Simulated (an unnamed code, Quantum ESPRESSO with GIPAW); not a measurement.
# The ²⁹Si spectrum of Li₆Si₈O₁₉ glass and what it is made of

Silicate glass of composition Li₆Si₈O₁₉, as a cell of 33 atoms that classical molecular dynamics quenched from the melt and PBE relaxed. GIPAW shieldings (PBE, Quantum ESPRESSO) of its 8 Si atoms became shifts by a line fitted to 11 measured values of crystals (zero: tetramethylsilane), with a scatter of 1.4 ppm. The spectrum is drawn for fast spinning at 18.8 T, each atom's line broadened by 4 ppm. The legend counts the atoms of each kind, Qⁿ having n bridging oxygens.

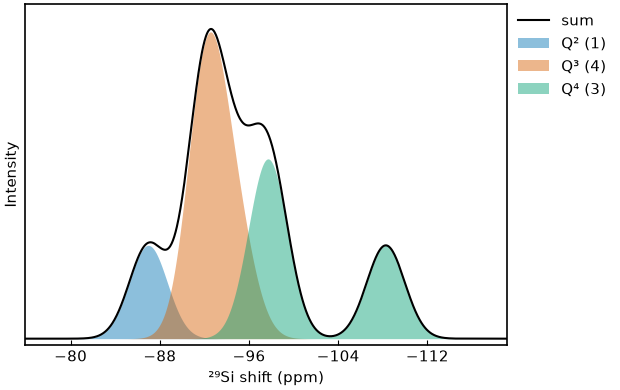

On average the isotropic shift is −87.0 ppm for Q² (one atom), −92.9 ppm for Q³ and −101.2 ppm for Q⁴. No two atoms of a glass have quite the same surroundings, which spreads their shifts into a band. Its humps here come from there being just 8 atoms. Real glasses cool far more slowly; the model shows how kinds of atom differ, and its counts of them shouldn't be taken over.

Values given without a source come from calculations.

Wall times in the study that this comes from, which may hold more runs than are used here (PBE, Li6Si8O19, 33 atoms, k-mesh 2×2×2), on shared hosts:

| program | run | cutoff | hardware | wall time |
| --- | --- | --- | --- | --- |
| unnamed code | cell relaxation | 420 eV | 4 threads of Intel Xeon Platinum 8375C at 2.90GHz (Ice Lake) | 2.5 min |
| unnamed code | SCF and fields at the nuclei | 420 eV | 4 threads of Intel Xeon Platinum 8375C at 2.90GHz (Ice Lake) | 8.2 s |

Each time is that of one step. Some steps read the files of earlier runs, which need not all be listed here.

[This study's Quantum ESPRESSO runs used a patched development version (8.0dev).]
